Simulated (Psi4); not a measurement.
# B3LYP/6-31G(d) (spherical functions) run of C3H7B (SMILES C=CBC)

What is the vertical ionisation energy of C3H7B at B3LYP/6-31G* (spherical functions)? 

Program for the calculation: Psi4 1.11.

1 further run of the same task is left out (it didn't finish).

### 1 The molecule

C3H7B has 11 atoms, charge 0, and is taken as a singlet. As SMILES, `C=CBC`. The shape is that of a PBE0-D4/def2-TZVP optimisation. This is one conformer, not always the lowest.

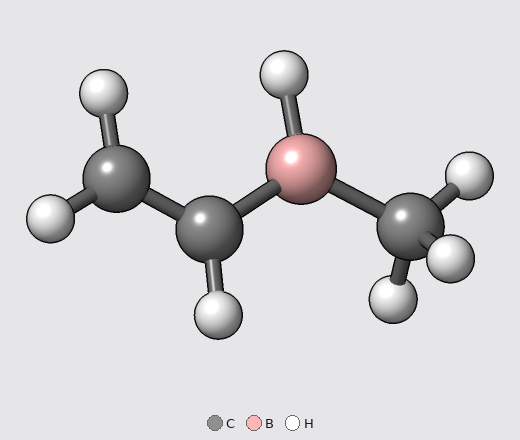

Viewed from a chosen angle; carbon grey, boron pink, hydrogen white.

### 2 Energy and forces at B3LYP/6-31G(d) (spherical functions)

File input.inp:

```
memory 2200 mb

molecule molecule1 {
  0 1
  C     -3.42267196     0.74984333     1.83322331
  C     -1.78163379    -0.23564885     0.18443727
  B      1.05219951     0.45277838     0.28081330
  C      2.99899536    -0.69711997    -1.61193638
  H     -5.42672651     0.29933262     1.82320777
  H     -2.78885781     2.06490374     3.27735202
  H     -2.51541444    -1.54730775    -1.22548739
  H      1.69036002     1.92298530     1.89312763
  H      2.41866047    -0.27268748    -3.55816532
  H      4.94749197    -0.07691185    -1.36476021
  H      2.95118529    -2.76807083    -1.49326158
  units au
  symmetry c1
  no_reorient
  no_com
}

set globals {
  basis 6-31G*
  reference rks
  puream true
  e_convergence 1e-09
  d_convergence 1e-08
  scf_type pk
  dft_radial_points 99
  dft_spherical_points 590
}

energy_value, wavefunction = gradient("b3lyp", return_wfn=True)
oeprop(wavefunction, "WIBERG_LOWDIN_INDICES", "MAYER_INDICES", "DIPOLE")
print_variables()
```

The run is started by

```console
$ psi4 input.inp input.out -n 1
```

input.out:

```text
[...]
  Running in c1 symmetry.
[...]
  Nuclear repulsion =   98.722250636863905
[...]
  Multiplicity = 1
[...]
  Nalpha       = 15
  Nbeta        = 15
[...]
    Number of basis functions: 70
[...]
   @RKS iter   1:  -143.01474166416054   -4.73955e-01   1.11479e-02 DIIS/ADIIS
[...]
   @RKS iter  11:  -143.35750593193296   -3.09797e-12   3.98479e-09 DIIS
[...]
    Orbital Energies [Eh]
    ---------------------
    Doubly Occupied:
       1A    -10.192998     2A    -10.160146     3A    -10.142689
       4A     -6.729020     5A     -0.762662     6A     -0.690380
       7A     -0.576292     8A     -0.487010     9A     -0.432854
      10A     -0.411360    11A     -0.391199    12A     -0.375788
      13A     -0.313492    14A     -0.303769    15A     -0.281760
[...]
  @RKS Final Energy:  -143.35750593193296
   => Energetics <=
    Nuclear Repulsion Energy =             98.7222506368639046
    One-Electron Energy =                -386.2830429621143935
    Two-Electron Energy =                 162.7867284423969920
    DFT Exchange-Correlation Energy =     -18.5834420490794905
    Empirical Dispersion Energy =           0.0000000000000000
    VV10 Nonlocal Energy =                  0.0000000000000000
    Total Energy =                       -143.3575059319329625
[...]
  -Total Gradient:
     Atom            X                  Y                   Z
    ------   -----------------  -----------------  -----------------
       1        0.005101142178    -0.002657684568    -0.004774820985
       2       -0.004645791697     0.002825824089     0.004695153372
       3        0.000560714709    -0.002646600980    -0.003268452882
       4       -0.001152043795     0.001263437021     0.001782948348
       5        0.002150423135    -0.000215408388    -0.000756154634
       6        0.000558329700    -0.001013073084    -0.001320281974
       7        0.000780968253     0.001310293173     0.001390530885
       8       -0.000222249336     0.000071881604     0.000100321126
       9        0.000003266580    -0.000639535264     0.002360794705
      10       -0.002489890066    -0.000622047106    -0.000101141314
      11       -0.000646332842     0.002323079182    -0.000108122184
[...]
 Multipole Moments:
 ------------------------------------------------------------------------------------
     Multipole            Electronic (a.u.)      Nuclear  (a.u.)        Total (a.u.)
 ------------------------------------------------------------------------------------
 L = 1.  Multiply by 2.5417464519 to convert [e a0] to [Debye]
 Dipole X            :          6.4024943           -6.6941658           -0.2916715
 Dipole Y            :         -0.9121337            0.7885827           -0.1235510
 Dipole Z            :         -3.2604476            3.1904246           -0.0700230
 Magnitude           :                                                    0.3244076
[...]
```

Run time: 26 s. Hardware: 1 thread of Intel Xeon Platinum 8259CL at 2.50GHz (Skylake/Cascade Lake), shared host; peak memory 1.3 GiB.

### 3 The doublet cation: the energy at UB3LYP/6-31G(d) (spherical functions)

File calc.inp:

```
memory 2200 MB

molecule {
  1 2
  C     -3.42267196     0.74984333     1.83322331
  C     -1.78163379    -0.23564885     0.18443727
  B      1.05219951     0.45277838     0.28081330
  C      2.99899536    -0.69711997    -1.61193638
  H     -5.42672651     0.29933262     1.82320777
  H     -2.78885781     2.06490374     3.27735202
  H     -2.51541444    -1.54730775    -1.22548739
  H      1.69036002     1.92298530     1.89312763
  H      2.41866047    -0.27268748    -3.55816532
  H      4.94749197    -0.07691185    -1.36476021
  H      2.95118529    -2.76807083    -1.49326158
  units au
  symmetry c1
  no_reorient
  no_com
}

set {
  reference            uks
  puream               true
  e_convergence        1e-09
  d_convergence        1e-08
  scf_type             pk
  dft_radial_points    99
  dft_spherical_points 590
  maxiter              100
}

result, w = energy('b3lyp/6-31G*', return_wfn=True)
oeprop(w, 'DIPOLE', 'WIBERG_LOWDIN_INDICES', 'MAYER_INDICES', title='B3LYP')
```

The run is started by

```console
$ psi4 -i calc.inp -o calc.out -n 1
```

calc.out:

```text
[...]
  Running in c1 symmetry.
[...]
  Nuclear repulsion =   98.722250636863905
[...]
  Multiplicity = 2
[...]
  Nalpha       = 15
  Nbeta        = 14
[...]
    Number of basis functions: 70
[...]
   @UKS iter   1:  -142.77531310162541   -2.34527e-01   8.73772e-03 DIIS/ADIIS
[...]
   @UKS iter  20:  -142.97872372348934   -1.10845e-12   3.81358e-09 DIIS
[...]
   @S^2 Observed:                7.554246669E-01
[...]
    Orbital Energies [Eh]
    ---------------------
    Alpha Occupied:
       1A    -10.490639     2A    -10.465564     3A    -10.341858
       4A     -6.971056     5A     -1.065434     6A     -0.896263
       7A     -0.841147     8A     -0.752374     9A     -0.700058
      10A     -0.646111    11A     -0.601183    12A     -0.595593
      13A     -0.574458    14A     -0.548067    15A     -0.529125
    Alpha Virtual:
      16A     -0.316702    17A     -0.186201    18A     -0.098655
      19A     -0.081373    20A     -0.043086    21A     -0.032900
      22A     -0.021094    23A      0.005783    24A      0.044365
      25A      0.061516    26A      0.098529    27A      0.136930
[...]
  @UKS Final Energy:  -142.97872372348934
   => Energetics <=
    Nuclear Repulsion Energy =             98.7222506368639046
    One-Electron Energy =                -378.8636363190687462
    Two-Electron Energy =                 155.4948726735681248
    DFT Exchange-Correlation Energy =     -18.3322107148526463
    Empirical Dispersion Energy =           0.0000000000000000
    VV10 Nonlocal Energy =                  0.0000000000000000
    Total Energy =                       -142.9787237234893382
[...]
 Multipole Moments:
 ------------------------------------------------------------------------------------
     Multipole            Electronic (a.u.)      Nuclear  (a.u.)        Total (a.u.)
 ------------------------------------------------------------------------------------
 L = 1.  Multiply by 2.5417464519 to convert [e a0] to [Debye]
 Dipole X            :          5.2746575           -6.6941658           -1.4195083
 Dipole Y            :         -0.7110044            0.7885827            0.0775783
 Dipole Z            :         -2.7354697            3.1904246            0.4549549
 Magnitude           :                                                    1.4926507
[...]
```

It took 52 s on 1 thread of Intel Xeon Platinum 8259CL at 2.50GHz (Skylake/Cascade Lake), shared host; peak memory 1.3 GiB.

### 4 Summary of results

Level: B3LYP/6-31G* (spherical functions).

| quantity | value |
| --- | --- |
| singlet C3H7B: total energy | -143.35751 Eh |
| singlet C3H7B: dipole moment | 0.82 D |
| singlet C3H7B: HOMO energy | -7.67 eV |
| singlet C3H7B: LUMO energy | -1.41 eV |
| singlet C3H7B: HOMO–LUMO gap | 6.25 eV |
| singlet C3H7B: largest force on an atom | 0.384 eV/Å |
| doublet cation: total energy | -142.97872 Eh |
| doublet cation: HOMO energy (highest over α and β) | -14.07 eV |
| doublet cation: LUMO energy (lowest over α and β) | -12.82 eV |
| doublet cation: ⟨S²⟩ | 0.755 |
| vertical ionisation energy (to the doublet cation) | 10.307 eV |

Removing an electron at fixed nuclei costs 10.31 eV (994 kJ/mol). The largest force (singlet C3H7B) is 0.38 eV/Å: the shape isn't a stationary point for this species at this level. The negative HOMO energy of the first species, 7.67 eV, lies 2.64 eV below that difference.
